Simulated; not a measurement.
# Ga₂Se₂ bilayer: electron bands in an electric field

Ga₂Se₂ bilayer; a = 3.770 Å in the plane. Computed with PBE (a plane-wave cutoff of 420 eV and 12 × 12 × 1 k-points). The field stands at right angles to the layer. Each panel has its zero at its own valence-band top.

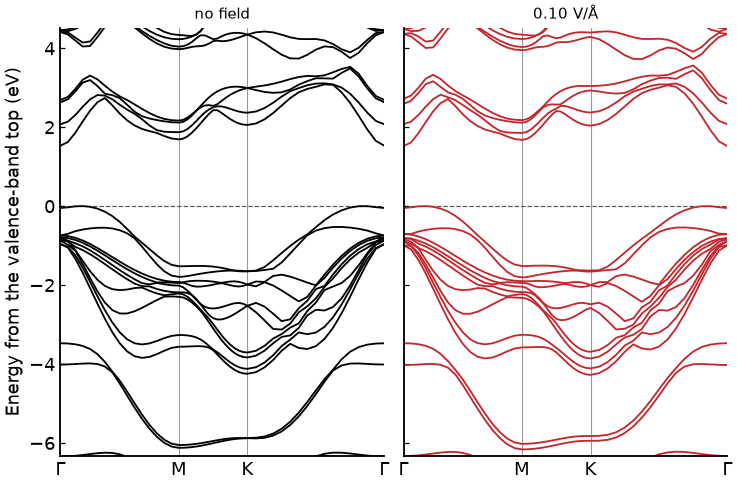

```
   field  gap on the path (eV)  smallest vertical gap (eV)                                     valence top  conduction bottom
no field                  1.53                        1.58  between Γ and M (about 19 % of the way from Γ)                  Γ
0.10 V/Å                  1.52                        1.57  between Γ and M (about 19 % of the way from Γ)                  Γ
```

The gap on this path changes by less than 0.02 eV. Gaps from PBE tend to fall short of measured ones, often by a third or more. The run leaves out spin–orbit coupling, which splits some of these bands by up to a few tenths of an eV.

What the underlying runs cost (PBE-D3(BJ), GaSe, 8 atoms, k-mesh 12×12×1, cutoff 420 eV), all on 8 threads of Arm Neoverse V2, shared host:

| run | wall time |
| --- | --- |
| SCF, bands and DOS | 27 s |
| SCF and bands (altered settings) | 20 s |
